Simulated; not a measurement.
# C on the Si site in Si: how the atoms around it move

C on the Si site in Si, a crystal with space group Fd3̄m: neutral, in a supercell of 64 atoms whose total spin moment was set to 2 μB. The atoms were relaxed with LDA.

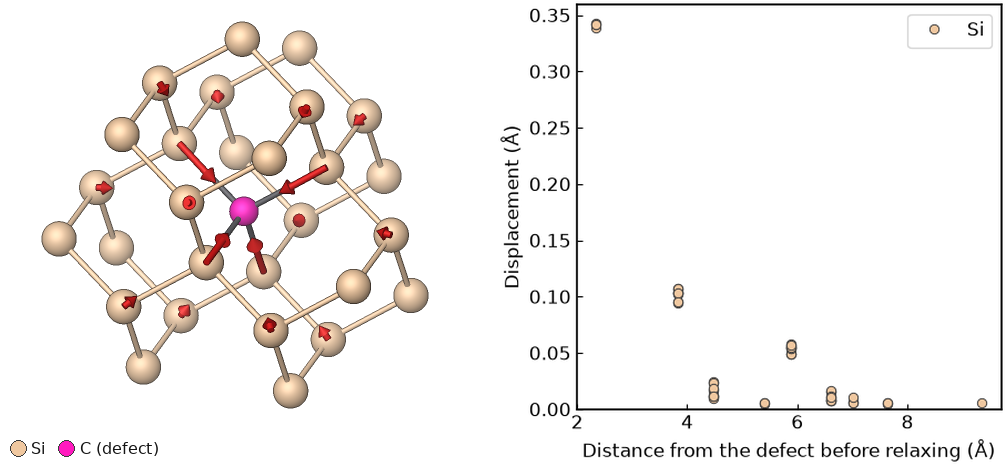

Left: the surroundings of the defect before relaxing, with arrows 4 times as long as the displacements. Right: how far each other atom moves.

The nearest neighbours of the C atom are four Si. Their distance from it shrinks from 2.34 to 2.00 Å on average. The largest displacement of another atom is 0.34 Å; beyond 5.4 Å, half the shortest distance between a defect and its periodic image, no atom moves by more than 0.06 Å.

Cost of the run (relaxation of atoms, LDA, spin-polarised, Si63C, 64 atoms, k-mesh 1×1×1, cutoff 420 eV): 69 s of wall time on 4 threads of Arm Neoverse V2, shared host.
